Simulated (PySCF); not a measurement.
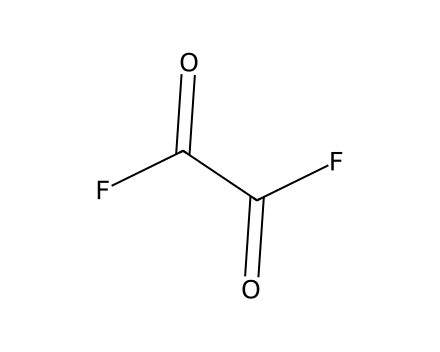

The drawing above gives the connectivity. The computed structure is the end point of a PBE0-D3(BJ)/def2-SVP optimisation. No frequency run is at hand to confirm it as a minimum.

Describe the 3D structure.

It has 6 atoms: 2 carbon, 2 fluorine and 2 oxygen (C₂F₂O₂). As SMILES it reads `O=C(F)C(=O)F`. It has no ring. Among its groups: C–F bond. The point group is C2h. All atoms lie on one plane. Coordination: 2 C trigonal planar.

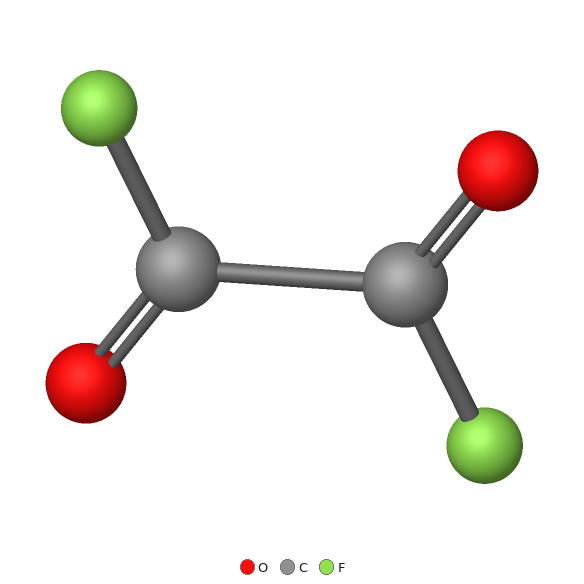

The PBE0-D3(BJ)/def2-SVP geometry optimisation behind this (6 atoms in its input) took 15 s of wall time on one thread (processor not recorded).
